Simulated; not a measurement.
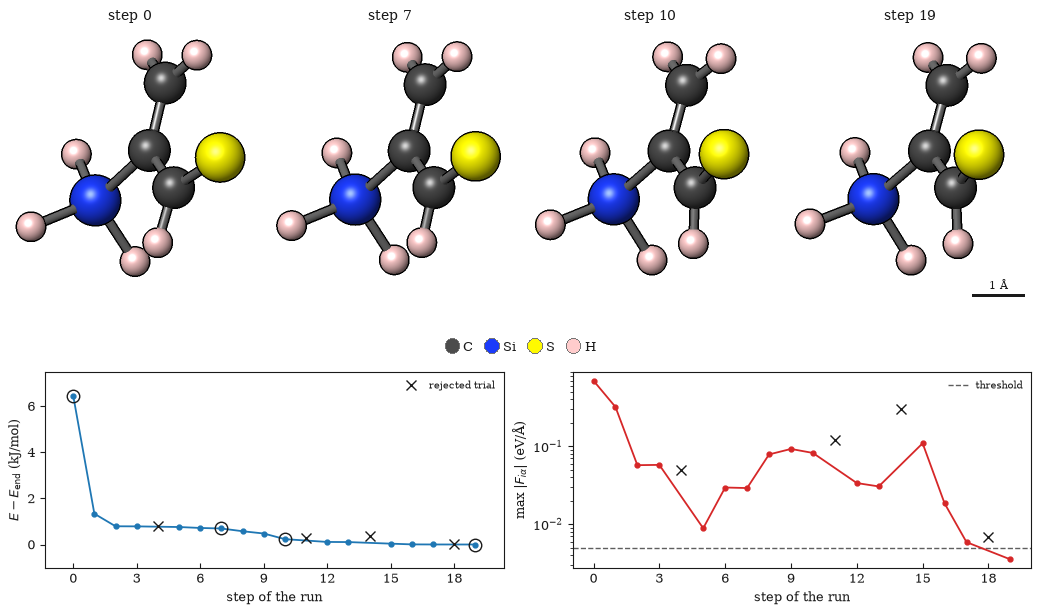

Frames of a relaxation of C3H6SSi, marked on the history of the run. Style: ball-and-stick. Shown from a free direction.

The start comes from PBE-D4/def2-SVP.

Computed with an electronic-structure code, RKS PBE0-D4/def2-TZVP. Set-up: force threshold 0.005 eV/Å; at most 150 steps.

### Describe the path.

The largest moves after the best rigid fit, 0.44 Å, are those of S and H atoms. By element the largest moves are S 0.44 Å, H 0.43 Å, C 0.06 Å, Si 0.06 Å. Among the contacts that change: C–S 1.642 → 1.617 Å, C–C 1.360 → 1.339 Å, C–Si 1.897 → 1.876 Å, H–Si 1.506 → 1.486 Å. Among other motions, groups turn about C–C by about 25°. The energy falls by 6.46 kJ/mol in 15 accepted moves (19 points after the start). Largest force component: 0.7 eV/Å at the start, 0.0035 eV/Å at the end. The line search rejected the trial steps at points 4, 11, 14, 18 of the run, counted from 0. From step 0 to 7: the S atom moves most (0.09 Å), energy −5.76 kJ/mol. From step 7 to 10: S and H atoms move most (0.25 Å), energy −0.46 kJ/mol. From step 10 to 19: S and H atoms move most (0.10 Å), energy −0.23 kJ/mol.

Time and hardware: the PBE0-D4/def2-TZVP relaxation behind this (11 atoms in its input) took 81 s on 4 threads of Arm Neoverse V1. Launch command: `dft run in.yaml --threads 4 --pin off --events-out ev --progress --plain --max-ram 10444MiB`. The host was shared with other jobs. The program was a development build.
